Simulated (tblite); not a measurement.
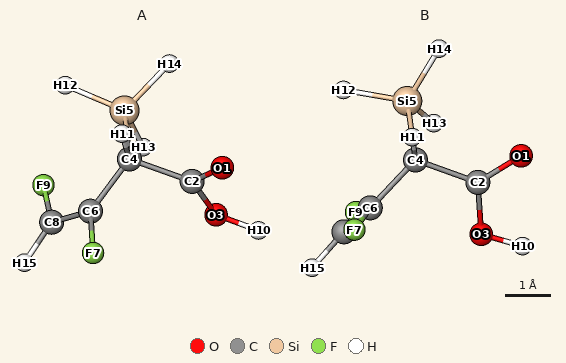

Two geometries of C4H6F2O2Si, drawn at one scale. One is the start of a relaxation, the other its converged end. The picture is a ball-and-stick view, seen at a tilt.

Computed with GFN2-xTB geometry optimisation, gas phase in tblite 0.8.0. 

Question: Which geometry has the lower energy?

Answer: Structure B is the relaxed one. After 124 geometry steps the energy has fallen by 20.8 kcal/mol. The largest moves after the best rigid fit, 0.93 Å, are those of O1 and F9. By element the largest moves are F 0.93 Å, O 0.93 Å, H 0.63 Å, C 0.31 Å, Si 0.23 Å. Near-neighbour distances that change, for instance: Si5–F9 2.548 → 2.904 Å, C4–Si5 1.862 → 1.938 Å, O1–C2 1.278 → 1.202 Å, O3–H10 1.017 → 0.970 Å. Among the angles between lasting bonds that change: C2–O3–H10 125.3° → 110.2°, O3–C2–C4 123.7° → 113.1°, O1–C2–C4 115.2° → 124.2°. Among other motions, groups turn about C2–C4 by about 35°, C4–C6 by about 35°. Cost: 1.4 s on 1 thread of Arm Neoverse N1, with other jobs on the host.
